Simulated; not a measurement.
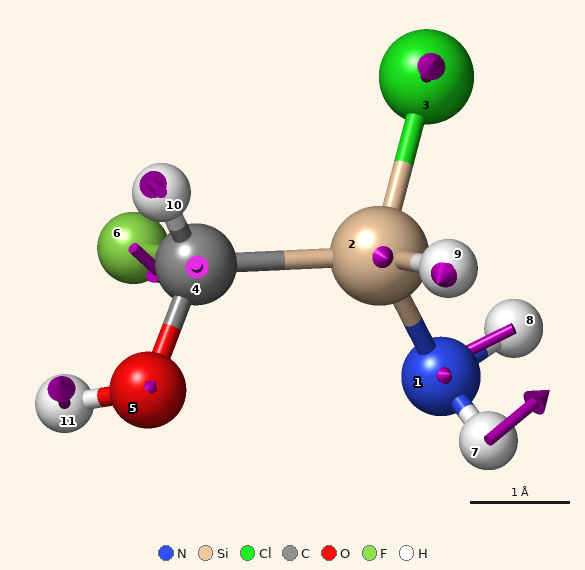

This is a relaxation of CH5ClFNOSi. The starting structure is drawn; purple arrows show the displacements, at their true length. The two geometries are superimposed by the best rigid fit.

Style: ball-and-stick. Shown at a tilt.

The run was meant to prepare an end point of a later path (inversion) calculation, from a guessed geometry; whether the relaxed structure still is that end point isn't judged here.

Level of theory: RKS revPBE/def2-SVP. Set-up: no spin polarisation; force threshold 0.015 eV/Å; at most 40 steps.

Question: Atoms of which element are displaced furthest, and by how much?

Answer: Hydrogen: up to 1.24 Å, against 0.68 Å for chlorine.

Question: What did the optimiser do to the structure, and how much energy did it gain?

Answer: The largest move after the best rigid fit is that of H8, 1.24 Å. By element the largest moves are H 1.24 Å, Cl 0.68 Å, F 0.67 Å, C 0.28 Å, Si 0.26 Å, N 0.16 Å. Near-neighbour distances that change, for instance: C4–H10 1.027 → 1.118 Å, Si2–Cl3 2.062 → 2.118 Å, C4–O5 1.428 → 1.387 Å, N1–H8 1.064 → 1.024 Å. Bond angles that change, for instance: Si2–N1–H8 104.0° → 117.0°, Si2–N1–H7 109.9° → 121.0°, N1–Si2–C4 115.8° → 105.9°. Among other motions, groups turn about C4–O5 by about 50°, Si2–C4 by about 25°. After 24 accepted moves (26 points after the start) the energy has fallen by 90.6 kJ/mol. Largest force component: 4 eV/Å at the start, 0.0084 eV/Å at the end. The line search rejected the trial steps at points 9, 21 of the run, counted from 0. The run took 78 s on 2 threads of Arm Neoverse V2, with other jobs on the host, peak memory 0.21 GiB.
